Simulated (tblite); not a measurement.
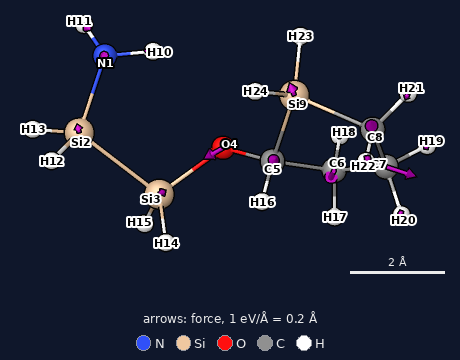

Starting geometry of C4H15NOSi3 with the computed forces as purple arrows. A ball-and-stick model, seen at a tilt.

These are results of tblite 0.8.0, GFN2-xTB geometry optimisation, gas phase, not measurements. 

What follows when this structure is relaxed?

Answer. It isn't relaxed: the largest force vector, on C7, is 3.62 eV/Å. The final displacements have little in common with the starting forces (cosine between the two patterns 0.07). After 254 geometry steps the energy has fallen by 112.4 kJ/mol. The largest move after the best rigid fit is that of H22, 1.81 Å. By element the largest moves are H 1.81 Å, O 1.03 Å, Si 0.82 Å, C 0.72 Å, N 0.32 Å. Near-neighbour distances that change, for instance: Si3–O4 1.693 → 1.623 Å, C7–C8 1.470 → 1.533 Å, C6–C7 1.462 → 1.525 Å, N1–Si2 1.773 → 1.723 Å. Among the angles between lasting bonds that change: Si2–N1–H11 109.7° → 120.5°, Si3–O4–C5 117.9° → 128.2°, Si2–Si3–H14 107.5° → 116.2°. Among other motions, torsion angles change about Si3–O4 by about 55°, C7–C8 by about 50°, N1–Si2 by about 50°. Cost: 3 s on 1 thread of Arm Neoverse V1 (shared host).
